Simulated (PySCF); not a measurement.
# GeN$_{2}$H$_{6}$: geometry relaxation

- system: GeN$_{2}$H$_{6}$, SMILES [NH2][GeH2][NH2]
- method: PBE0-D3(BJ)/def2-SVP geometry optimisation, gas phase (PySCF 2.14.0)

It belongs to a series of runs on one base structure; here: H on Ge replaced by NH2.

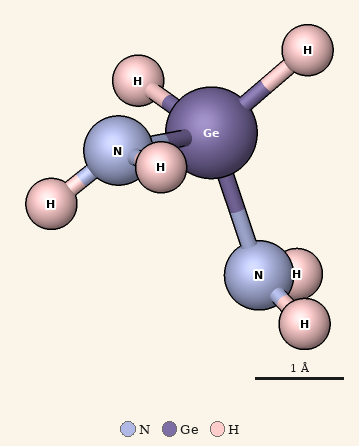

**Figure 1.** The starting structure (ball-and-stick view, seen at a tilt). Sticks mark near contacts. Bond lengths as drawn: Ge–H 1.50 to 1.51 Å, Ge–N 1.84 Å and H–N 0.98 to 1.01 Å.

## The input
```
{"job": {"xc": "PBE0", "basis": "def2-SVP", "d3": "d3bj", "grid": 1, "shake": 0.01, "kind": "geom"}, "charge": 0, "multiplicity": 1}
N      1.596320    -0.202860     0.249600
Ge    -0.040690     0.626260     0.150830
N     -1.373470    -0.591490    -0.183490
H      1.662760    -0.967370     0.866290
H      2.015530    -0.440240    -0.635890
H     -0.350450     1.194870     1.500950
H      0.122640     1.722880    -0.874300
H     -2.287000    -0.254060    -0.088830
H     -1.287830    -1.105130    -1.018910
```

The first line tells a small driver script what to run in PySCF; the rest is the geometry in Å.

Launched with:
```bash
OMP_NUM_THREADS=1 python <driver script> task.json out
```

## The program's output
```
step   0  E = -2189.39162692  max force = 0.035398
step   1  E = -2189.39581595  max force = 0.006455
step   2  E = -2189.39608335  max force = 0.001123
step   3  E = -2189.39611954  max force = 0.000692
step   4  E = -2189.39619176  max force = 0.002199
step   5  E = -2189.39624859  max force = 0.002190
step   6  E = -2189.39629732  max force = 0.001465
step   7  E = -2189.39632257  max force = 0.000574
step   8  E = -2189.39633306  max force = 0.000673
step   9  E = -2189.39633638  max force = 0.000412
optimisation converged
```

## Trajectory as extended XYZ (Å, eV, eV/Å), 10 frames, from step=0 to step=9
```
9
Properties=species:S:1:pos:R:3:forces:R:3 step=0 energy=-59576.38071
N     1.5963   -0.2029    0.2496   -0.3875   1.4405  -0.7909
Ge   -0.0407    0.6263    0.1508    0.4173  -0.8504  -0.0217
N    -1.3735   -0.5915   -0.1835    1.6229   0.1375   1.0922
H     1.6628   -0.9674    0.8663    0.0484  -1.2248   0.9676
H     2.0155   -0.4402   -0.6359    0.1551  -0.0832  -0.2735
H    -0.3504    1.1949    1.5010   -0.2124   0.3300   0.6812
H     0.1226    1.7229   -0.8743    0.0677   0.4244  -0.5015
H    -2.2870   -0.2541   -0.0888   -1.8202   0.6205   0.1956
H    -1.2878   -1.1051   -1.0189    0.1087  -0.7944  -1.3489
9
Properties=species:S:1:pos:R:3:forces:R:3 step=1 energy=-59576.49470
N     1.4229   -0.3640    0.3444    0.0518  -0.2690   0.2645
Ge   -0.2305    0.4054    0.2498   -0.0503   0.2577  -0.0185
N    -1.5463   -0.8475   -0.0527   -0.2525  -0.0319  -0.1403
H     1.4928   -1.1630    0.9805   -0.0284   0.2383  -0.2230
H     1.8463   -0.6109   -0.5451   -0.0116   0.0061  -0.0063
H    -0.5806    1.0433    1.6179    0.0371  -0.0797  -0.1690
H    -0.0950    1.5034   -0.8513   -0.0290  -0.1579   0.1289
H    -2.5053   -0.4968    0.0398    0.3320  -0.1418  -0.0427
H    -1.4680   -1.3602   -0.9343   -0.0490   0.1781   0.2063
9
Properties=species:S:1:pos:R:3:forces:R:3 step=2 energy=-59576.50197
N     1.4226   -0.3628    0.3490    0.0251  -0.0336   0.0577
Ge   -0.2309    0.4082    0.2485    0.0023   0.0536  -0.0072
N    -1.5413   -0.8492   -0.0509   -0.0314  -0.0384  -0.0161
H     1.4861   -1.1610    0.9761   -0.0112   0.0133  -0.0300
H     1.8449   -0.6089   -0.5412   -0.0033   0.0099  -0.0087
H    -0.5817    1.0411    1.6056   -0.0038   0.0060   0.0025
H    -0.1016    1.4939   -0.8475    0.0008  -0.0189  -0.0126
H    -2.4949   -0.5057    0.0449    0.0346  -0.0229   0.0146
H    -1.4670   -1.3460   -0.9355   -0.0130   0.0310  -0.0002
9
Properties=species:S:1:pos:R:3:forces:R:3 step=3 energy=-59576.50296
N     1.4232   -0.3610    0.3528    0.0110   0.0239   0.0100
Ge   -0.2308    0.4102    0.2477   -0.0044  -0.0009   0.0019
N    -1.5377   -0.8527   -0.0515    0.0356  -0.0199   0.0071
H     1.4814   -1.1625    0.9743   -0.0076  -0.0306   0.0067
H     1.8459   -0.6044   -0.5381    0.0004   0.0087  -0.0054
H    -0.5841    1.0434    1.6034   -0.0081   0.0122   0.0070
H    -0.1032    1.4910   -0.8515    0.0064  -0.0026  -0.0212
H    -2.4912   -0.5158    0.0533   -0.0258   0.0035   0.0256
H    -1.4673   -1.3386   -0.9415   -0.0074   0.0057  -0.0318
9
Properties=species:S:1:pos:R:3:forces:R:3 step=4 energy=-59576.50493
N     1.4259   -0.3536    0.3652   -0.0100   0.0927  -0.0521
Ge   -0.2309    0.4134    0.2446   -0.0156  -0.0819   0.0187
N    -1.5262   -0.8642   -0.0541    0.1131   0.0138   0.0161
H     1.4675   -1.1686    0.9684    0.0003  -0.0772   0.0453
H     1.8533   -0.5855   -0.5269    0.0098   0.0049   0.0040
H    -0.5960    1.0499    1.5951   -0.0133   0.0221   0.0075
H    -0.1052    1.4812   -0.8654    0.0136   0.0200  -0.0228
H    -2.4805   -0.5470    0.0844   -0.0901   0.0323   0.0399
H    -1.4717   -1.3160   -0.9622   -0.0077  -0.0268  -0.0566
9
Properties=species:S:1:pos:R:3:forces:R:3 step=5 energy=-59576.50647
N     1.4302   -0.3441    0.3797   -0.0274   0.0907  -0.0616
Ge   -0.2314    0.4133    0.2401   -0.0156  -0.1080   0.0241
N    -1.5153   -0.8770   -0.0593    0.1126   0.0370  -0.0046
H     1.4561   -1.1757    0.9613    0.0069  -0.0698   0.0446
H     1.8683   -0.5589   -0.5118    0.0140   0.0044   0.0091
H    -0.6139    1.0556    1.5831   -0.0115   0.0225   0.0024
H    -0.1037    1.4698   -0.8802    0.0120   0.0248  -0.0136
H    -2.4692   -0.5804    0.1219   -0.0807   0.0321   0.0412
H    -1.4848   -1.2930   -0.9858   -0.0102  -0.0337  -0.0415
9
Properties=species:S:1:pos:R:3:forces:R:3 step=6 energy=-59576.50780
N     1.4347   -0.3340    0.3950   -0.0348   0.0313  -0.0369
Ge   -0.2323    0.4091    0.2342   -0.0048  -0.0753   0.0172
N    -1.5068   -0.8886   -0.0680    0.0508   0.0409  -0.0297
H     1.4500   -1.1829    0.9540    0.0119  -0.0228   0.0201
H     1.8905   -0.5265   -0.4929    0.0114   0.0070   0.0107
H    -0.6358    1.0594    1.5680   -0.0051   0.0133  -0.0030
H    -0.0989    1.4582   -0.8938    0.0047   0.0149  -0.0001
H    -2.4575   -0.6121    0.1619   -0.0264   0.0134   0.0255
H    -1.5077   -1.2729   -1.0094   -0.0077  -0.0227  -0.0038
9
Properties=species:S:1:pos:R:3:forces:R:3 step=7 energy=-59576.50848
N     1.4365   -0.3298    0.4023   -0.0269  -0.0211  -0.0087
Ge   -0.2331    0.4039    0.2301    0.0063  -0.0212   0.0055
N    -1.5056   -0.8924   -0.0755   -0.0078   0.0262  -0.0295
H     1.4526   -1.1863    0.9514    0.0102   0.0158  -0.0017
H     1.9072   -0.5067   -0.4811    0.0052   0.0083   0.0079
H    -0.6484    1.0593    1.5585   -0.0011   0.0017  -0.0041
H    -0.0944    1.4529   -0.8986    0.0004   0.0014   0.0061
H    -2.4525   -0.6248    0.1830    0.0152  -0.0043   0.0059
H    -1.5261   -1.2664   -1.0211   -0.0016  -0.0070   0.0186
9
Properties=species:S:1:pos:R:3:forces:R:3 step=8 energy=-59576.50877
N     1.4360   -0.3302    0.4036   -0.0124  -0.0346   0.0043
Ge   -0.2334    0.4006    0.2280    0.0084   0.0121  -0.0008
N    -1.5079   -0.8912   -0.0800   -0.0272   0.0107  -0.0149
H     1.4577   -1.1870    0.9520    0.0049   0.0235  -0.0085
H     1.9161   -0.4985   -0.4762    0.0012   0.0069   0.0035
H    -0.6529    1.0573    1.5547   -0.0004  -0.0043  -0.0018
H    -0.0911    1.4522   -0.8983   -0.0001  -0.0055   0.0044
H    -2.4524   -0.6259    0.1896    0.0235  -0.0108  -0.0037
H    -1.5359   -1.2676   -1.0244    0.0022   0.0019   0.0176
9
Properties=species:S:1:pos:R:3:forces:R:3 step=9 energy=-59576.50886
N     1.4349   -0.3319    0.4028   -0.0035  -0.0212   0.0034
Ge   -0.2335    0.3997    0.2273    0.0052   0.0151  -0.0007
N    -1.5100   -0.8890   -0.0821   -0.0169   0.0032  -0.0029
H     1.4607   -1.1871    0.9530    0.0010   0.0123  -0.0050
H     1.9192   -0.4964   -0.4751    0.0000   0.0043   0.0011
H    -0.6537    1.0555    1.5542   -0.0002  -0.0040   0.0002
H    -0.0888    1.4529   -0.8969    0.0001  -0.0049   0.0007
H    -2.4536   -0.6246    0.1901    0.0118  -0.0076  -0.0035
H    -1.5389   -1.2694   -1.0243    0.0024   0.0026   0.0066
```

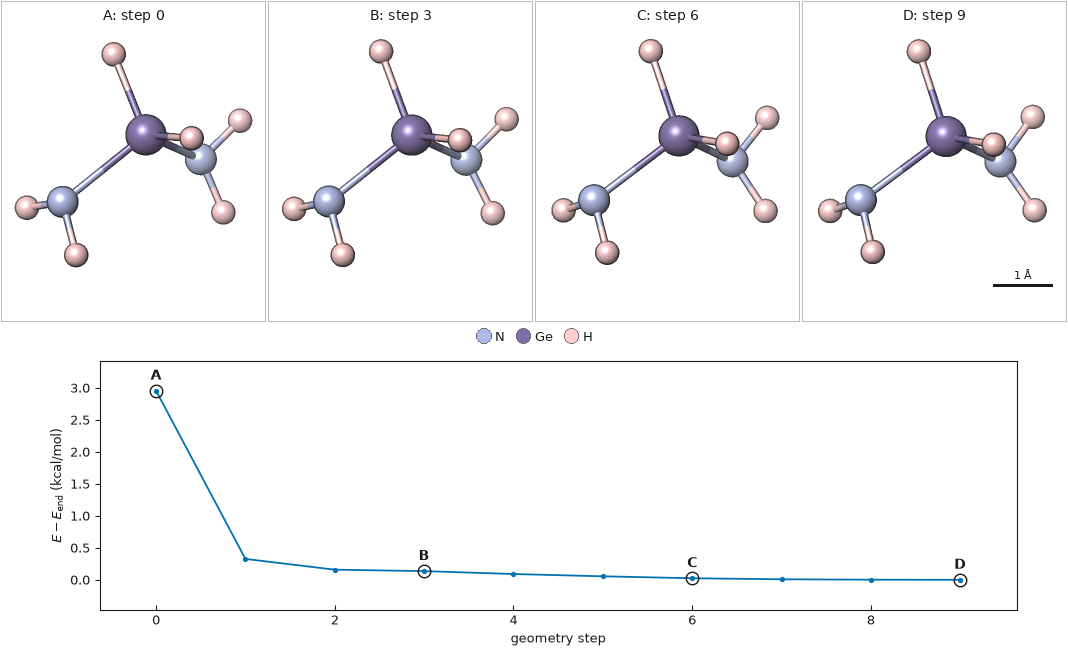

**Figure 2.** Frames of the relaxation (ball-and-stick view, seen at a tilt) above the curves, on which the letters mark them (steps are counted from 0).

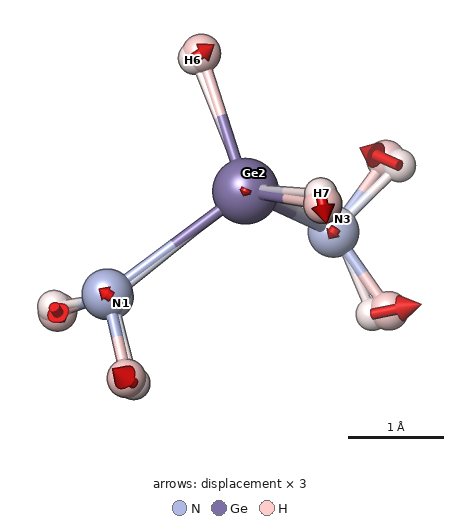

**Figure 3.** Start (faint) and end (solid) with the displacements as red arrows, magnified 3 times (ball-and-stick view, seen at a tilt). The two geometries are laid on each other by the best rigid fit. The energy falls by 2.96 kcal/mol in 9 geometry steps. The largest force component goes from 1.8 to 0.021 eV/Å. The largest moves after the best rigid fit, 0.20 Å, are those of H8 and H9. By element the largest moves are H 0.20 Å, N 0.06 Å, Ge 0.03 Å. Among the contacts that change: Ge2–H6 1.497 → 1.539 Å, Ge2–H7 1.510 → 1.547 Å, N1–H4 0.984 → 1.017 Å, N1–H5 1.008 → 1.016 Å. Among the angles that change: Ge2–N1–H4 116.4° → 114.3°. (Atoms are counted from 1 in the order of the input.)

## Summary

| quantity | value |
| --- | --- |
| outcome | converged |
| total energy | −2189.396336 hartree |
| dipole moment | 1.74 D |
| point group | C1 |
| hardware | 1 CPU thread, shared host |
| wall time | 26 s |
| peak memory | 0.37 GiB |

Hardware used: one thread of Arm Neoverse V1. The machine was shared with other jobs.
